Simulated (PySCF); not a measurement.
**C₂H₃F₂Ga: NMR shifts at several levels of theory**

Aim: compute the NMR shifts of C₂H₃F₂Ga (`F/C=[CH]\[GaH][F]`) at several levels, and see how far they spread and what each costs.

The runs use PySCF 2.14.0, with density-fitted response routines of our own; the level of theory stands in each step. All values are computed, except where a source is named. Atoms are numbered from 0 throughout.

1 further run of the same task is left out (for a known fault of the program).

### 1 The starting structure

8 atoms, charge 0, multiplicity 1; geometry from: GFN2-xTB. The atoms were then displaced at random by about 0.01 Å, so the start is not that level's minimum.

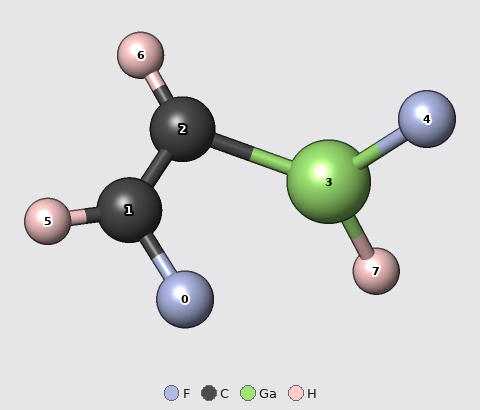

As it starts; fluorine light blue, carbon dark grey, gallium green, hydrogen pink, atoms numbered.

### 2 Geometry optimisation at PBE0-D3(BJ)/def2-SVP

What the job is given:

```
{"job": {"xc": "PBE0", "basis": "def2-SVP", "d3": "d3bj", "grid": 1, "shake": 0.01, "kind": "geom"}, "charge": 0, "multiplicity": 1}
F      0.693910     1.443560     0.251510
C      1.296170     0.256910     0.016470
C      0.491740    -0.767650    -0.231360
Ga    -1.323800    -0.008590    -0.069300
F     -2.374380    -0.639560     1.200060
H      2.373590     0.362550     0.074090
H      0.943080    -1.745630    -0.397500
H     -2.045170     1.079290    -0.896450
```

Command:

```bash
OMP_NUM_THREADS=1 python probes_run.py task.json out
```

The driver reads the jobs from task.json and runs them one after another.

Log:

```text
step   0  E = -2201.56479312  max force = 0.013379
step   1  E = -2201.56808067  max force = 0.005068
step   2  E = -2201.56914129  max force = 0.013632
step   3  E = -2201.56907998  max force = 0.014786
step   4  E = -2201.57038134  max force = 0.003268
step   5  E = -2201.57057505  max force = 0.001079
step   6  E = -2201.57096734  max force = 0.007018
step   7  E = -2201.57176126  max force = 0.010728
step   8  E = -2201.57264267  max force = 0.010662
step   9  E = -2201.57306022  max force = 0.002086
step  10  E = -2201.57316294  max force = 0.001640
step  11  E = -2201.57318103  max force = 0.000543
step  12  E = -2201.57318598  max force = 0.000162
optimisation converged
```

It took 54 s on 1 thread of Arm Neoverse V1, shared host; peak memory 0.42 GiB.

The steps of the relaxation: (the energy doesn't fall at every step)

```
step  energy from step 0 (eV)  largest force component (eV/Å)
   0                   0.0000                          0.6880
   1                  -0.0895                          0.2606
   2                  -0.1183                          0.7010
   3                  -0.1167                          0.7603
   4                  -0.1521                          0.1680
   5                  -0.1573                          0.0555
   6                  -0.1680                          0.3609
   7                  -0.1896                          0.5517
   8                  -0.2136                          0.5483
   9                  -0.2250                          0.1073
  10                  -0.2278                          0.0843
  11                  -0.2282                          0.0279
  12                  -0.2284                          0.0083
```

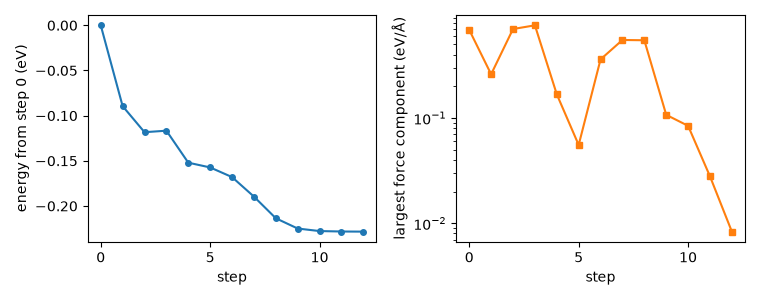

Energy and largest force along the relaxation.

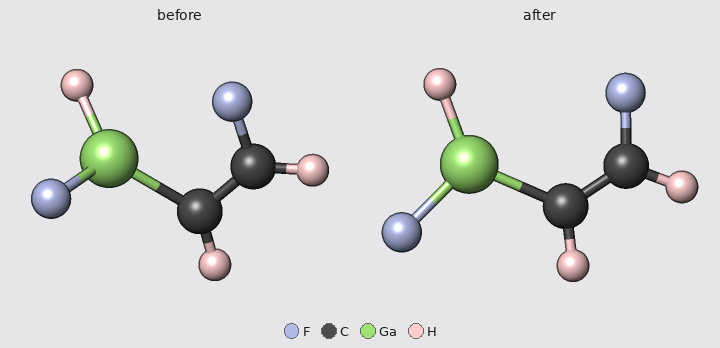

The geometry before (left) and after (right).

Distances of close pairs at the start and the end, largest changes first:

```
  bond  before (Å)  after (Å)  change (Å)
C2–Ga3       1.974      1.934      -0.040
 F0–C1       1.351      1.331      -0.020
 C1–H5       1.084      1.097      +0.012
Ga3–H7       1.545      1.554      +0.008
 C1–C2       1.326      1.332      +0.006
 C2–H6       1.090      1.094      +0.004
Ga3–F4       1.764      1.761      -0.003
```

The next job starts from the end point, and lists it.

```
                         at the end point                 value
rotational constants (GHz, main isotopes)  11.474, 1.628, 1.427
                        dipole moment (D)                  2.54
```

### 3 NMR shieldings: PBE0/pcSseg-2

What the job is given:

```
{"job": {"kind": "nmr", "xc": "PBE0", "basis": "pcSseg-2", "pop": false}, "charge": 0, "multiplicity": 1}
F      1.199303     1.633071    -0.413083
C      1.407879     0.344136    -0.153945
C      0.414834    -0.512850     0.077375
Ga    -1.452382    -0.008763     0.066032
F     -2.504428    -1.356812     0.487757
H      2.478909     0.108767    -0.158950
H      0.708681    -1.546417     0.282507
H     -2.197569     1.319703    -0.240124
```

With the program's defaults for keys left out, this is: GIAO PBE0/pcSseg-2 NMR shielding, non-relativistic, gas phase.

Log:

```text
coarse grid: 35792 points
cycle   1  E = -2202.0138397723  dE = -1.126e-01  |g| = 1.350e+00  |ddm| = 2.094e+00
cycle   2  E = -2201.6082768001  dE =  4.056e-01  |g| = 2.219e+00  |ddm| = 1.273e+00
cycle   3  E = -2202.1721000821  dE = -5.638e-01  |g| = 3.092e-01  |ddm| = 9.252e-01
cycle   4  E = -2202.1857944180  dE = -1.369e-02  |g| = 1.147e-01  |ddm| = 1.761e-01
cycle   5  E = -2202.1871914373  dE = -1.397e-03  |g| = 1.341e-02  |ddm| = 4.174e-02
cycle   6  E = -2202.1872147867  dE = -2.335e-05  |g| = 7.810e-03  |ddm| = 1.355e-02
cycle   7  E = -2202.1872271417  dE = -1.235e-05  |g| = 2.460e-03  |ddm| = 5.867e-03
cycle   8  E = -2202.1872284273  dE = -1.286e-06  |g| = 6.655e-04  |ddm| = 1.762e-03
final grid: 75032 points
cycle   9  E = -2202.1872306100  dE = -1.328e-07  |g| = 1.038e-03  |ddm| = 1.657e-03
cycle  10  E = -2202.1872301095  dE =  5.005e-07  |g| = 1.792e-03  |ddm| = 1.729e-03
cycle  11  E = -2202.1872308718  dE = -7.623e-07  |g| = 1.536e-04  |ddm| = 1.080e-03
cycle  12  E = -2202.1872308770  dE = -5.221e-09  |g| = 1.309e-05  |ddm| = 1.164e-04
cycle  13  E = -2202.1872308770  dE = -1.774e-11  |g| = 1.131e-05  |ddm| = 9.800e-06
converged SCF energy = -2202.1872308770

GIAO shielding tensors (ppm)
atom      isotropic    diamagn.    paramagn.     s11        s22        s33       span
  0 F      253.511     470.001    -216.490    126.486    267.131    366.916    240.430
  1 C        3.991     247.275    -243.284   -122.564     62.881     71.656    194.220
  2 C       71.090     252.031    -180.941    -44.122     99.627    157.766    201.888
  3 Ga    1380.270    2638.838   -1258.569   1205.649   1236.934   1698.225    492.577
  4 F      312.830     469.764    -156.934    157.542    327.491    453.457    295.915
  5 H       23.648      27.980      -4.332     20.807     22.793     27.344      6.537
  6 H       25.927      29.794      -3.867     24.590     24.632     28.557      3.967
  7 H       25.408      27.161      -1.754     19.282     20.322     36.620     17.338
```

It took 27 s on 1 thread of Arm Neoverse V1, shared host; peak memory 1.1 GiB.

Shifts follow as δ = σ(reference) − σ, with reference shieldings (ppm) from runs at the same level and on the same kind of geometry: ¹H TMS 31.25, ¹³C TMS 184.1, ¹⁹F CFCl3 175.8, ⁷¹Ga GaH4- 1718. The references are single molecules in the gas phase, so shifts against H2O, NH3, PH3, H3PO4 or CFCl3 are not on the usual liquid scales and can be off by tens of ppm. Shifts against hydride references such as AlH4− lie on their own scale.

```
atoms                           environment  σ (ppm)  δ (ppm)
   C1                 alkene CH bonded to F      4.0    180.1
   C2                             alkene CH     71.1    113.0
   H5  hydrogen on an alkene CH bonded to F    23.65     7.60
   H7       hydrogen on a Ga bonded to C, F    25.41     5.84
   H6              hydrogen on an alkene CH    25.93     5.32
   F0                      vinylic fluorine    253.5    -77.7
   F4                 fluorine bonded to Ga    312.8   -137.0
  Ga3                  Ga bonded to C, F, H     1380      337
```

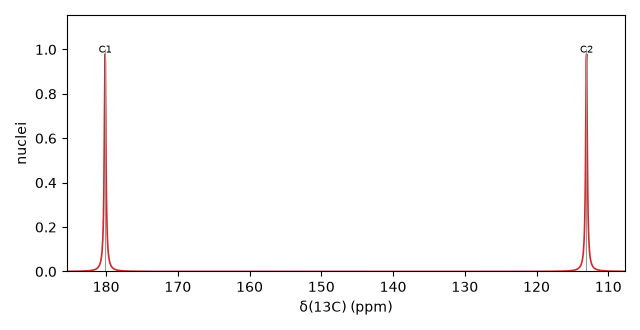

¹³C lines at the computed shifts, without couplings. Lines are broadened to a width of 0.27 ppm (Lorentzian).

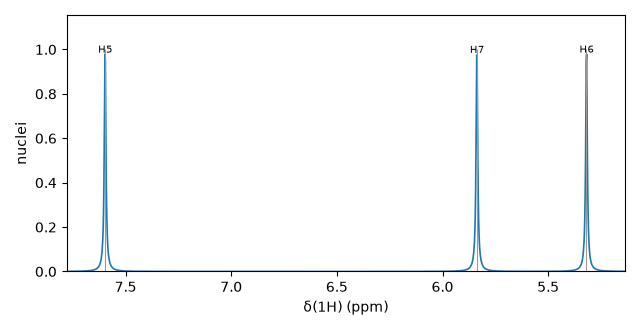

¹H lines at the computed shifts, without couplings. Lines are broadened to a width of 0.01 ppm (Lorentzian).

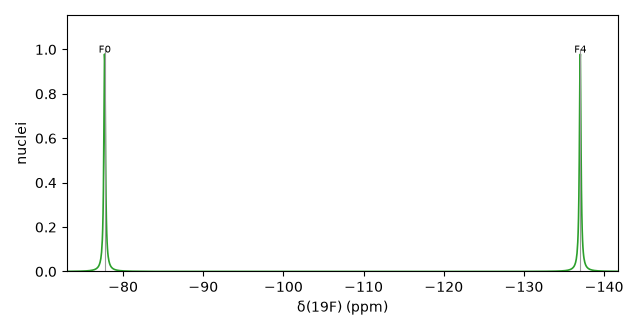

¹⁹F lines at the computed shifts, without couplings. Lines are broadened to a width of 0.24 ppm (Lorentzian).

### 4 Nuclear shieldings: mPW1PW91/pcSseg-2

Settings changed since step 3:

```diff
@@ -1,2 +1,2 @@
-{"job": {"kind": "nmr", "xc": "PBE0", "basis": "pcSseg-2", "pop": false}, "charge": 0, "multiplicity": 1}
+{"job": {"kind": "nmr", "xc": "mPW1PW91", "basis": "pcSseg-2", "pop": false}, "charge": 0, "multiplicity": 1}
 F      1.199303     1.633071    -0.413083
```

Method: GIAO mPW1PW91/pcSseg-2 NMR shielding, non-relativistic, gas phase.

Log:

```text
coarse grid: 35792 points
cycle   1  E = -2202.6407358984  dE = -1.089e-01  |g| = 1.348e+00  |ddm| = 2.092e+00
cycle   2  E = -2202.2244030469  dE =  4.163e-01  |g| = 2.232e+00  |ddm| = 1.296e+00
cycle   3  E = -2202.8014941116  dE = -5.771e-01  |g| = 3.089e-01  |ddm| = 9.406e-01
cycle   4  E = -2202.8151934725  dE = -1.370e-02  |g| = 1.156e-01  |ddm| = 1.773e-01
cycle   5  E = -2202.8166070010  dE = -1.414e-03  |g| = 1.417e-02  |ddm| = 4.290e-02
cycle   6  E = -2202.8166339222  dE = -2.692e-05  |g| = 8.092e-03  |ddm| = 1.415e-02
cycle   7  E = -2202.8166470481  dE = -1.313e-05  |g| = 2.581e-03  |ddm| = 6.035e-03
cycle   8  E = -2202.8166484584  dE = -1.410e-06  |g| = 6.808e-04  |ddm| = 1.840e-03
final grid: 75032 points
cycle   9  E = -2202.8166434561  dE = -1.486e-07  |g| = 1.051e-03  |ddm| = 1.903e-03
cycle  10  E = -2202.8166429440  dE =  5.120e-07  |g| = 1.814e-03  |ddm| = 1.753e-03
cycle  11  E = -2202.8166437245  dE = -7.805e-07  |g| = 1.539e-04  |ddm| = 1.094e-03
cycle  12  E = -2202.8166437298  dE = -5.231e-09  |g| = 1.344e-05  |ddm| = 1.168e-04
cycle  13  E = -2202.8166437298  dE = -1.364e-11  |g| = 1.129e-05  |ddm| = 1.071e-05
converged SCF energy = -2202.8166437298

GIAO shielding tensors (ppm)
atom      isotropic    diamagn.    paramagn.     s11        s22        s33       span
  0 F      254.553     470.153    -215.599    128.024    268.210    367.426    239.402
  1 C        3.353     247.502    -244.149   -123.538     62.450     71.147    194.685
  2 C       70.250     251.814    -181.564    -45.122     98.578    157.295    202.417
  3 Ga    1377.724    2639.218   -1261.494   1202.333   1234.603   1696.237    493.905
  4 F      313.474     469.697    -156.224    158.588    329.546    452.287    293.700
  5 H       23.720      27.951      -4.232     20.894     22.876     27.388      6.494
  6 H       25.983      29.766      -3.783     24.635     24.682     28.631      3.996
  7 H       25.468      27.203      -1.735     19.350     20.384     36.670     17.321
```

It took 27 s on 1 thread of Arm Neoverse V1, shared host; peak memory 1.1 GiB.

This run: δ C1 180.2, C2 113.3, F0 -77.4, F4 -136.3, H5 7.57, H7 5.83 ppm.

### 5 NMR shieldings: WP04/pcSseg-2

Settings changed since step 4:

```diff
@@ -1,2 +1,2 @@
-{"job": {"kind": "nmr", "xc": "mPW1PW91", "basis": "pcSseg-2", "pop": false}, "charge": 0, "multiplicity": 1}
+{"job": {"kind": "nmr", "xc": "WP04", "basis": "pcSseg-2", "pop": false}, "charge": 0, "multiplicity": 1}
 F      1.199303     1.633071    -0.413083
```

With the program's defaults for keys left out, this is: GIAO WP04/pcSseg-2 NMR shielding, non-relativistic, gas phase.

Log:

```text
coarse grid: 35792 points
cycle   1  E = -2218.4007581959  dE = -6.435e-02  |g| = 1.306e+00  |ddm| = 2.095e+00
cycle   2  E = -2217.1255825996  dE =  1.275e+00  |g| = 2.967e+00  |ddm| = 1.981e+00
cycle   3  E = -2218.6115061010  dE = -1.486e+00  |g| = 4.656e-01  |ddm| = 1.564e+00
cycle   4  E = -2218.6475441354  dE = -3.604e-02  |g| = 2.075e-01  |ddm| = 3.830e-01
cycle   5  E = -2218.6536892506  dE = -6.145e-03  |g| = 6.267e-02  |ddm| = 1.172e-01
cycle   6  E = -2218.6545013523  dE = -8.121e-04  |g| = 2.713e-02  |ddm| = 4.949e-02
cycle   7  E = -2218.6546479338  dE = -1.466e-04  |g| = 1.014e-02  |ddm| = 1.740e-02
cycle   8  E = -2218.6546647912  dE = -1.686e-05  |g| = 2.129e-03  |ddm| = 5.811e-03
cycle   9  E = -2218.6546658347  dE = -1.043e-06  |g| = 7.780e-04  |ddm| = 1.862e-03
final grid: 75032 points
cycle  10  E = -2218.6546526642  dE = -3.955e-07  |g| = 1.286e-03  |ddm| = 2.045e-03
cycle  11  E = -2218.6546521712  dE =  4.930e-07  |g| = 2.264e-03  |ddm| = 1.551e-03
cycle  12  E = -2218.6546528771  dE = -7.059e-07  |g| = 1.821e-04  |ddm| = 1.023e-03
cycle  13  E = -2218.6546528842  dE = -7.100e-09  |g| = 3.728e-05  |ddm| = 1.218e-04
cycle  14  E = -2218.6546528845  dE = -3.001e-10  |g| = 1.438e-05  |ddm| = 3.284e-05
converged SCF energy = -2218.6546528845

GIAO shielding tensors (ppm)
atom      isotropic    diamagn.    paramagn.     s11        s22        s33       span
  0 F      263.040     472.806    -209.766    143.553    281.778    363.790    220.237
  1 C       -6.900     248.655    -255.555   -132.076     52.759     58.618    190.694
  2 C       57.236     252.543    -195.306    -59.143     83.100    147.751    206.894
  3 Ga    1422.344    2644.569   -1222.224   1251.219   1276.723   1739.091    487.873
  4 F      322.547     473.647    -151.100    180.772    356.659    430.211    249.440
  5 H       24.272      28.258      -3.986     21.585     23.600     27.631      6.046
  6 H       26.458      30.246      -3.789     24.862     25.223     29.287      4.425
  7 H       26.421      27.924      -1.503     20.357     21.470     37.437     17.080
```

It took 27 s on 1 thread of Arm Neoverse V1, shared host; peak memory 1.1 GiB.

In short: δ C1 179.0, C2 114.9, F0 -85.7, F4 -145.2, H5 7.34, H7 5.19 ppm.

### 6 NMR shieldings: B97-2/pcSseg-2

Settings changed since step 5:

```diff
@@ -1,2 +1,2 @@
-{"job": {"kind": "nmr", "xc": "WP04", "basis": "pcSseg-2", "pop": false}, "charge": 0, "multiplicity": 1}
+{"job": {"kind": "nmr", "xc": "B97-2", "basis": "pcSseg-2", "pop": false}, "charge": 0, "multiplicity": 1}
 F      1.199303     1.633071    -0.413083
```

Method: GIAO B97-2/pcSseg-2 NMR shielding, non-relativistic, gas phase.

Log:

```text
coarse grid: 35792 points
cycle   1  E = -2202.9673947012  dE = -1.210e-01  |g| = 1.248e+00  |ddm| = 2.091e+00
cycle   2  E = -2202.4992242712  dE =  4.682e-01  |g| = 2.194e+00  |ddm| = 1.348e+00
cycle   3  E = -2203.1163680268  dE = -6.171e-01  |g| = 3.202e-01  |ddm| = 1.004e+00
cycle   4  E = -2203.1315816081  dE = -1.521e-02  |g| = 1.250e-01  |ddm| = 1.994e-01
cycle   5  E = -2203.1332902170  dE = -1.709e-03  |g| = 1.796e-02  |ddm| = 4.910e-02
cycle   6  E = -2203.1333359909  dE = -4.577e-05  |g| = 9.975e-03  |ddm| = 1.749e-02
cycle   7  E = -2203.1333558487  dE = -1.986e-05  |g| = 3.356e-03  |ddm| = 7.405e-03
cycle   8  E = -2203.1333582124  dE = -2.364e-06  |g| = 8.374e-04  |ddm| = 2.336e-03
final grid: 75032 points
cycle   9  E = -2203.1333705850  dE = -2.983e-08  |g| = 1.429e-03  |ddm| = 2.131e-03
cycle  10  E = -2203.1333695588  dE =  1.026e-06  |g| = 2.566e-03  |ddm| = 2.381e-03
cycle  11  E = -2203.1333710668  dE = -1.508e-06  |g| = 2.133e-04  |ddm| = 1.504e-03
cycle  12  E = -2203.1333710775  dE = -1.064e-08  |g| = 1.946e-05  |ddm| = 1.658e-04
cycle  13  E = -2203.1333710775  dE = -4.184e-11  |g| = 1.468e-05  |ddm| = 1.682e-05
converged SCF energy = -2203.1333710775

GIAO shielding tensors (ppm)
atom      isotropic    diamagn.    paramagn.     s11        s22        s33       span
  0 F      255.787     470.510    -214.723    130.837    269.936    366.589    235.752
  1 C        6.884     247.771    -240.886   -116.006     64.840     71.819    187.826
  2 C       73.170     252.355    -179.185    -38.972    101.069    157.413    196.386
  3 Ga    1391.012    2640.036   -1249.024   1219.967   1247.072   1705.996    486.028
  4 F      314.224     470.189    -155.965    162.194    332.412    448.066    285.872
  5 H       23.786      27.985      -4.199     20.960     22.989     27.409      6.449
  6 H       26.116      29.925      -3.809     24.807     24.825     28.714      3.907
  7 H       25.596      27.370      -1.773     19.495     20.534     36.760     17.265
```

Wall time 25 s (1 thread of Arm Neoverse V1, shared host); peak memory 1.1 GiB.

This run: δ C1 176.6, C2 110.3, F0 -78.4, F4 -136.8, H5 7.57, H7 5.76 ppm.

### 7 Shielding tensors: BHandHLYP/pcSseg-2

Settings changed since step 6:

```diff
@@ -1,2 +1,2 @@
-{"job": {"kind": "nmr", "xc": "B97-2", "basis": "pcSseg-2", "pop": false}, "charge": 0, "multiplicity": 1}
+{"job": {"kind": "nmr", "xc": "BHandHLYP", "basis": "pcSseg-2", "pop": false}, "charge": 0, "multiplicity": 1}
 F      1.199303     1.633071    -0.413083
```

Level: GIAO BHandHLYP/pcSseg-2 NMR shielding, non-relativistic, gas phase.

Log:

```text
coarse grid: 35792 points
cycle   1  E = -2202.4244067335  dE = -1.280e-01  |g| = 1.166e+00  |ddm| = 2.037e+00
cycle   2  E = -2202.3265769781  dE =  9.783e-02  |g| = 1.495e+00  |ddm| = 8.995e-01
cycle   3  E = -2202.5707353761  dE = -2.442e-01  |g| = 1.139e-01  |ddm| = 5.407e-01
cycle   4  E = -2202.5722246281  dE = -1.489e-03  |g| = 6.609e-02  |ddm| = 7.398e-02
cycle   5  E = -2202.5728257065  dE = -6.011e-04  |g| = 7.082e-03  |ddm| = 2.948e-02
cycle   6  E = -2202.5728348069  dE = -9.100e-06  |g| = 2.650e-03  |ddm| = 6.885e-03
final grid: 75032 points
cycle   7  E = -2202.5728201277  dE = -4.724e-07  |g| = 2.712e-03  |ddm| = 3.604e-03
cycle   8  E = -2202.5728198171  dE =  3.105e-07  |g| = 3.036e-03  |ddm| = 3.122e-03
cycle   9  E = -2202.5728213749  dE = -1.558e-06  |g| = 2.783e-04  |ddm| = 1.644e-03
cycle  10  E = -2202.5728213910  dE = -1.607e-08  |g| = 3.626e-05  |ddm| = 1.760e-04
cycle  11  E = -2202.5728213917  dE = -7.003e-10  |g| = 2.330e-05  |ddm| = 5.600e-05
converged SCF energy = -2202.5728213917

GIAO shielding tensors (ppm)
atom      isotropic    diamagn.    paramagn.     s11        s22        s33       span
  0 F      279.398     470.420    -191.022    160.800    300.378    377.015    216.214
  1 C        3.485     245.665    -242.180   -132.574     68.016     75.013    207.588
  2 C       70.203     250.978    -180.775    -50.472    100.486    160.595    211.067
  3 Ga    1441.100    2638.117   -1197.017   1250.161   1294.171   1778.968    528.807
  4 F      341.500     470.397    -128.897    206.099    352.540    465.860    259.761
  5 H       23.911      28.187      -4.276     21.037     22.855     27.840      6.802
  6 H       26.198      30.001      -3.803     24.748     25.072     28.773      4.025
  7 H       25.884      27.201      -1.317     19.692     20.887     37.072     17.379
```

Wall time 25 s (1 thread of Arm Neoverse V1, shared host); peak memory 1.1 GiB.

In short: δ C1 180.8, C2 114.1, F0 -77.4, F4 -139.5, H5 7.54, H7 5.57 ppm.

### 8 Shielding tensors: CAM-B3LYP/pcSseg-2

Settings changed since step 7:

```diff
@@ -1,2 +1,2 @@
-{"job": {"kind": "nmr", "xc": "BHandHLYP", "basis": "pcSseg-2", "pop": false}, "charge": 0, "multiplicity": 1}
+{"job": {"kind": "nmr", "xc": "CAM-B3LYP", "basis": "pcSseg-2", "pop": false}, "charge": 0, "multiplicity": 1}
 F      1.199303     1.633071    -0.413083
```

With the program's defaults for keys left out, this is: GIAO CAM-B3LYP/pcSseg-2 NMR shielding, non-relativistic, gas phase.

Log:

```text
coarse grid: 35792 points
cycle   1  E = -2202.5888958275  dE = -1.013e-01  |g| = 1.368e+00  |ddm| = 2.028e+00
cycle   2  E = -2202.3732060576  dE =  2.157e-01  |g| = 1.966e+00  |ddm| = 1.070e+00
cycle   3  E = -2202.7651634953  dE = -3.920e-01  |g| = 1.723e-01  |ddm| = 6.831e-01
cycle   4  E = -2202.7686101000  dE = -3.447e-03  |g| = 9.311e-02  |ddm| = 1.006e-01
cycle   5  E = -2202.7697111177  dE = -1.101e-03  |g| = 8.325e-03  |ddm| = 3.775e-02
cycle   6  E = -2202.7697225704  dE = -1.145e-05  |g| = 3.585e-03  |ddm| = 8.700e-03
cycle   7  E = -2202.7697250675  dE = -2.497e-06  |g| = 1.112e-03  |ddm| = 3.173e-03
final grid: 75032 points
cycle   8  E = -2202.7697149527  dE = -3.082e-07  |g| = 1.366e-03  |ddm| = 1.619e-03
cycle   9  E = -2202.7697148158  dE =  1.369e-07  |g| = 1.830e-03  |ddm| = 1.205e-03
cycle  10  E = -2202.7697151583  dE = -3.426e-07  |g| = 7.694e-05  |ddm| = 6.619e-04
cycle  11  E = -2202.7697151594  dE = -1.088e-09  |g| = 3.369e-05  |ddm| = 6.252e-05
cycle  12  E = -2202.7697151597  dE = -2.356e-10  |g| = 1.222e-05  |ddm| = 2.786e-05
converged SCF energy = -2202.7697151597

GIAO shielding tensors (ppm)
atom      isotropic    diamagn.    paramagn.     s11        s22        s33       span
  0 F      264.664     470.629    -205.965    143.090    280.814    370.089    226.999
  1 C       -1.005     245.373    -246.378   -132.962     61.126     68.822    201.784
  2 C       66.412     250.793    -184.381    -53.028     96.507    155.758    208.786
  3 Ga    1350.493    2638.514   -1288.021   1148.284   1217.681   1685.515    537.231
  4 F      313.573     470.233    -156.660    158.434    324.180    458.105    299.671
  5 H       23.724      28.352      -4.628     20.935     22.807     27.430      6.495
  6 H       26.067      30.080      -4.014     24.749     24.770     28.682      3.932
  7 H       25.480      26.942      -1.463     19.346     20.428     36.665     17.320
```

Run time: 37 s. Hardware: 1 thread of Arm Neoverse V1, shared host; peak memory 1.2 GiB.

This run: δ C1 183.6, C2 116.1, F0 -78.7, F4 -127.6, H5 7.61, H7 5.86 ppm.

[end of part 1 of 2]
